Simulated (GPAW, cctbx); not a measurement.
# How far are the atoms of TlW3 from free atoms?

Question: by how much does bonding change the X-ray structure factors of TlW3, how firmly does DFT give the change, and what does a routine refinement make of it?

The start was made by putting kin elements into a known structure type; the compound need not exist, or be stable, in this form. All numbers below are calculated.

### 1. Find the equilibrium geometry

The density hangs on the geometry, so cell and atoms are relaxed first, with the symmetry held. The cutoff is set higher than for the density because stress converges slowly with plane waves.

Settings: GPAW 26.7.0, PBE, 570 eV, 4×4×4 k-points, Fermi–Dirac width 0.1 eV, BFGS to 0.03 eV/Å.

```text
cell
1.0
     4.535000000    0.000000000    0.000000000
     0.000000000    4.535000000    0.000000000
     0.000000000    0.000000000    4.535000000
Tl W
1 3
Direct
0.000000000 0.000000000 0.000000000
0.500000000 0.500000000 0.000000000
0.500000000 0.000000000 0.500000000
0.000000000 0.500000000 0.500000000
```

```console
$ OMP_NUM_THREADS=1 mpirun -n 4 gpaw python run.py > gpaw.log
```

```text
BFGS:    0      -30.562177        5.008443
BFGS:    1      -31.578080        4.446850
BFGS:    2      -33.240361        2.850607
BFGS:    3      -34.042182        0.605807
BFGS:    4      -34.071371        0.124954
BFGS:    5      -34.072717        0.004108
cell  4.0982 4.0982 4.0982  90.00 90.00 90.00
volume 68.830 A^3, largest force 0.000 eV/A, largest stress 0.04 GPa
```

The cell moved far, while the k-mesh and basis were chosen for the start, so the final shape may be somewhat biased.

After 5 steps the volume has changed by -26.2 % and the energy by -3.511 eV; the largest stress left is 0.04 GPa. It took 36 s on 4 cores of Arm Neoverse V1 (shared host), peak memory 0.8 GiB.

Relaxed structure: Pm-3m (no. 221), a = 4.0982 Å, b = 4.0982 Å, c = 4.0982 Å, α = 90.00°, β = 90.00°, γ = 90.00°.

| atom | mult. | x | y | z |
| --- | --- | --- | --- | --- |
| Tl1 | 1 | 0 | 0 | 0 |
| W1 | 3 | 1/2 | 1/2 | 0 |

### 2. The all-electron density

X-rays see the whole electron density, so the PAW density is rebuilt with its core regions. Subtracting spherical free atoms from the same code cancels the cores and leaves the deformation density Δρ, the part due to bonding.

Settings: PBE, 450 eV, 6×6×6 k-points, Fermi–Dirac width 0.1 eV; primitive cell of 4 atoms.

```console
$ OMP_NUM_THREADS=1 mpirun -n 4 gpaw python run.py > gpaw.log
```

```text
|iter:   1|       0s |  -35.021078 | +0.01 |       |
|iter:   2|       0s |  -34.823402 | -2.11 | -1.24 |
|iter:   3|       1s |  -34.020930 | -1.22 | -1.27 |
...
|iter:   8|       4s |  -33.975556c| -6.25 | -3.95 |
|iter:   9|       5s |  -33.975557c| -7.33 | -4.66c|
|iter:  10|       5s |  -33.975557c| -7.50c| -5.20c|
```

```text
grid (42, 42, 42)  electrons 303.000  moved by bonding 1.285 e
deformation density beyond 0.5 A of the nuclei: max 0.124, min -0.282 e/A^3
atom        x       y       z   Voronoi charge  moment
Tl1    0.0000  0.0000  0.0000      0.116       0.00
W 2    0.5000  0.5000  0.0000     -0.039       0.00
W 3    0.5000  0.0000  0.5000     -0.039       0.00
W 4    0.0000  0.5000  0.5000     -0.039       0.00
mean inner potential of superposed free atoms 34.426 V
total magnetic moment 0.000 muB
```

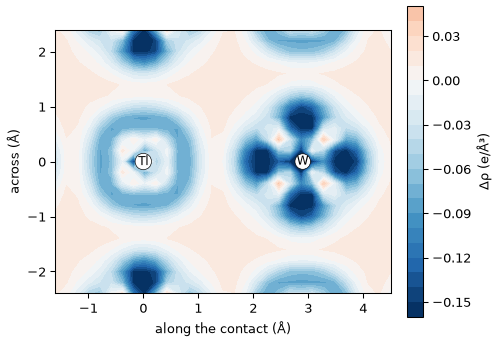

Deformation density in a plane through the shortest contact of the Tl atom at the origin; red gains electrons, blue loses them.

W gains most (-0.04 e) and Tl loses most (+0.12 e), as electronegativity suggests. Along the shortest contact from the Tl atom at the map's origin, Tl–W at 2.90 Å, Δρ is 0.00 e/Å³ at the midpoint: little piles up between the atoms, as is usual in a metallic crystal, which this run finds. At the midpoints of other shortest contacts it is +0.07 (W–W, 2.90 Å) e/Å³. Point values carry grid noise of about 0.01 e/Å³. The run needed 10 iterations, 12 s.

### 3. From the density to structure factors

The Fourier components of Δρ, added to those of the free atoms, give the static X-ray structure factors; the Mott–Bethe relation turns them into the Fourier components V of the potential that fast electrons feel.

```text
static structure factors of the conventional cell: F in electrons, V (Mott-Bethe) in volts
   h  k  l      d  |F| table  |F| free   |F| DFT   change   |V| free  |V| DFT  change %
   0  1  0  4.0982     6.901     6.900     6.694   -0.206     0.112    0.342    205.9
   0  1  1  2.8979     6.599     6.617     6.583   -0.034     0.214    0.233      8.8
   1  1  1  2.3661   252.962   252.693   252.219   -0.474    18.755   18.932      0.9
   0  2  0  2.0491   243.462   243.092   242.528   -0.564    16.751   16.908      0.9
   0  2  1  1.8328     5.611     5.702     5.854    0.153     0.290    0.256    -11.8
   1  2  1  1.6731     5.398     5.484     5.462   -0.022     0.283    0.287      1.5
   0  2  2  1.4489   215.558   215.261   215.450    0.190    12.266   12.240     -0.2
   1  2  2  1.3661     5.014     5.048     4.858   -0.190     0.243    0.266      9.7
   0  3  0  1.3661     5.014     5.048     4.843   -0.205     0.243    0.268     10.5
   0  3  1  1.2960     4.935     4.953     4.941   -0.012     0.229    0.230      0.6
   1  3  1  1.2357   200.528   200.384   200.514    0.130    10.433   10.420     -0.1
   2  2  2  1.1830   196.246   196.134   196.351    0.217     9.960    9.940     -0.2
   0  3  2  1.1366     4.760     4.756     4.861    0.105     0.193    0.184     -4.7
   1  3  2  1.0953     4.714     4.711     4.842    0.131     0.183    0.172     -5.7
```

The largest X-ray change is -0.56 e on 020, 0.2 % of |F|. For electrons V goes as (Z − F)/g², so a change of F counts against Z − F, which is small at low angle and wherever the atoms' terms cancel: |V| of 010 moves by +205.9 % (0.11 to 0.34 V) against -3.0 % in |F|. The last three rows still change by up to 0.22 e, so the effect has not died out in this range. The tabulated Hartree–Fock atoms differ from the free DFT atoms by up to 0.37 e, so the choice of reference atom matters too.

### 4. Convergence

Cutoff and k-mesh: one is changed at a time, to find what the result needs.

| run | ΔF 020 (e) | ΔF 111 (e) | ΔF 222 (e) | q(W) (e) | moved (e) | time |
| --- | --- | --- | --- | --- | --- | --- |
| 450 eV 6×6×6 | -0.564 | -0.474 | +0.217 | -0.039 | 1.285 | 12 s |
| 250 eV 6×6×6 | -0.575 | -0.491 | +0.270 | -0.037 | 1.332 | 6.6 s |
| 350 eV 6×6×6 | -0.567 | -0.478 | +0.227 | -0.039 | 1.268 | 8.8 s |
| 750 eV 6×6×6 | -0.563 | -0.474 | +0.218 | -0.039 | 1.281 | 20 s |
| 450 eV 2×2×2 | -0.565 | -0.465 | +0.208 | -0.041 | 1.374 | 7.5 s |
| 450 eV 3×3×3 | -0.566 | -0.468 | +0.230 | -0.041 | 1.309 | 7.1 s |

Within 0.01 e of the base on all three: 450 eV 2×2×2 and 750 eV 6×6×6. The largest error, 0.053 e, comes with 250 eV 6×6×6. Times are from shared hosts.

### 5. What a spherical-atom refinement makes of it

Routine crystallography fits spherical atoms. To see the bias, intensities are simulated from tabulated atoms plus the DFT change ΔF, so that bonding alone can misfit (2324 reflections of the full sphere, merged to the counts below, to 0.5 Å, 1.5 % proportional noise plus counting noise, assumed isotropic U as listed, Δρ smeared by the mean U) and refined with cctbx over different ranges.

| range | data | R1 | GooF | U Tl1 (true 0.0022) | U W1 (true 0.0023) | largest shift (Å) | Δρ max, min (e/Å³) |
| --- | --- | --- | --- | --- | --- | --- | --- |
| all data | 86 | 0.0029 | 1.13 | 0.0022 | 0.0023 | 0.0000 | 0.48, -0.55 |
| low resolution, d > 0.84 | 23 | 0.0021 | 1.11 | 0.0022 | 0.0024 | 0.0000 | 0.13, -0.29 |
| high order, d < 0.75 | 54 | 0.0032 | 1.12 | 0.0022 | 0.0022 | 0.0000 | 0.45, -0.36 |
| occupancies free, d > 0.7 | 38 | 0.0026 | 1.21 | 0.0022 | 0.0023 | 0.0000 | 0.20, -0.43 |

With all data GooF is 1.13, so at this noise the bonding hardly shows; the top residual peak, near noise level, lies 1.51 Å from W and 2.12 Å from Tl. No U is off by more than 3 s.u. at low resolution. Symmetry fixes every coordinate, so the shifts are zero by construction. With Tl1 held at 1 and the scale free, the other occupancies refine to W1 1.000(0.001), within three s.u. of full.

### 6. Answer

Bonding moves 1.28 e in the primitive cell of TlW3 and changes the structure factors of the conventional cell in the table above by at most 0.56 e (020, 0.2 %), and among reflections above 2 % of the strongest by up to 3.0 % (010). The shortest bond, Tl–W, has Δρ = 0.00 e/Å³ at its midpoint, with no localised bond charge. Within 0.01 e of the base on all three: 450 eV 2×2×2 and 750 eV 6×6×6. The largest error, 0.053 e, comes with 250 eV 6×6×6. With all data GooF is 1.13, so at this noise the bonding hardly shows. Limits: static density, frozen cores, no spin–orbit coupling.

[Outputs are excerpts: Python notices, other lines and further rows are left out; steps that failed or that the build refused (PBEsol, TPSS) are not shown.]

[Logs are printed without paths, hosts, clocks, repeated set-up lines and the standing remarks that a program may print on its own settings, such as how far it seeks lower states.]
